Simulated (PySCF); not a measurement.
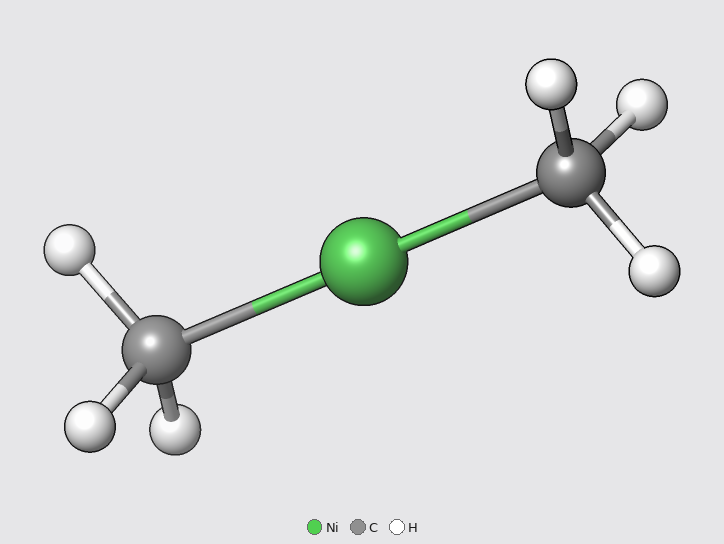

Charge 0, singlet. Computed geometry: PBE0-D3(BJ)/def2-SVP optimisation. No frequency run is at hand to confirm it as a minimum. Other spin states may lie lower. Properties computed with B3LYP/pcSseg-1 (pcSseg-2 on Ni), gas phase (PySCF 2.14.0).

What does the calculation give?

The species is C2H6Ni (`[CH3][Ni][CH3]`).
- dipole moment: 0.00 D
- HOMO energy (Kohn–Sham orbital): −6.33 eV
- LUMO energy (Kohn–Sham orbital): −4.49 eV
- HOMO–LUMO gap: 1.83 eV

The B3LYP/pcSseg-1 Ni:pcSseg-2 NMR shielding run behind this (9 atoms in its input) took 9.8 s (wall time) on one thread (processor not recorded).
